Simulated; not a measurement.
Here is a crystal structure:

```cif
data_structure
_symmetry_space_group_name_H-M 'P 1'
_symmetry_Int_Tables_number 1
_cell_length_a 5.2650
_cell_length_b 5.2650
_cell_length_c 5.2650
_cell_angle_alpha 90.000
_cell_angle_beta 90.000
_cell_angle_gamma 90.000
_cell_volume 145.95
loop_
_atom_site_label
_atom_site_type_symbol
_atom_site_fract_x
_atom_site_fract_y
_atom_site_fract_z
_atom_site_occupancy
Ce1 Ce 0.00000 0.00000 0.00000 1
Ce2 Ce 0.00000 0.50000 0.50000 1
Ce3 Ce 0.50000 0.00000 0.50000 1
Ce4 Ce 0.50000 0.50000 0.00000 1
```

**Give a crystallographic description of this input.**

The element is cerium. It takes space group Fm-3m (No. 225) on a face-centred cubic lattice. This arrangement goes by the name face-centred cubic (Cu type). The cell holds four atoms. Ce bonds to twelve Ce in a cuboctahedral arrangement at 3.72 Å. The bonds build a three-dimensional framework.

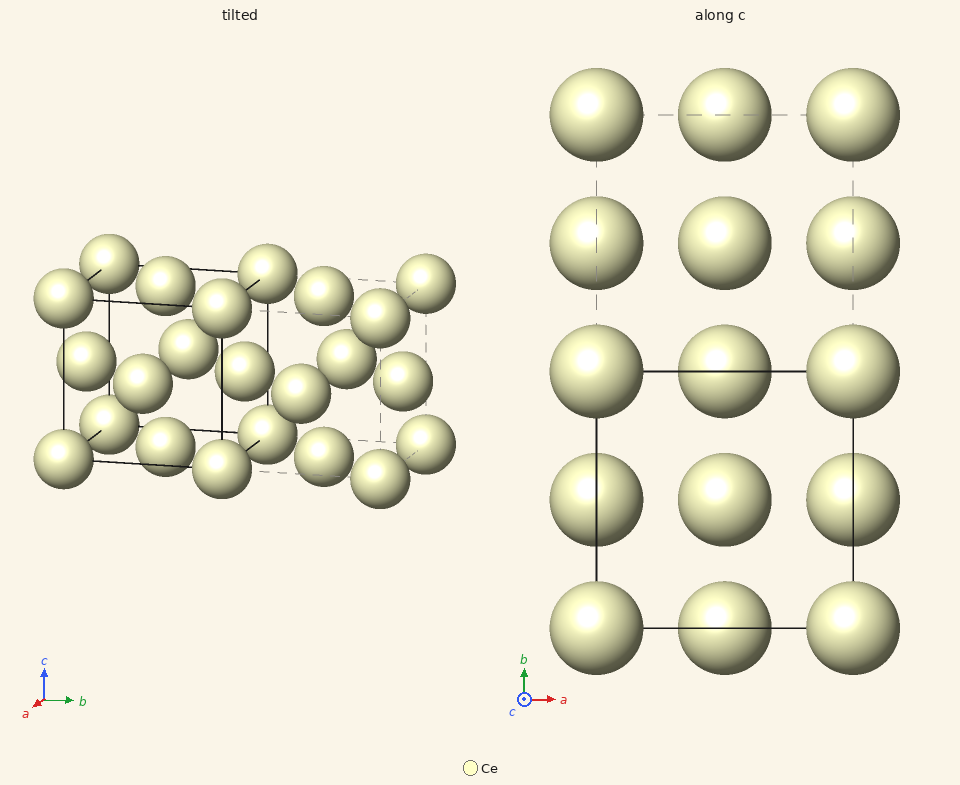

The image is a spheres-only drawing of a crystal, viewed slightly off an axis and along the c axis. A block of 1×2×1 cells is shown, with one conventional unit cell in solid outline.

Source of the structure: the standard structure of this element. The cell was then strained or its atoms displaced on purpose. The program was used for an electronic-structure calculation on it.

The PBE+U single point behind this took 5.3 s (wall time) on 4 threads (processor not recorded). The program was a development build.
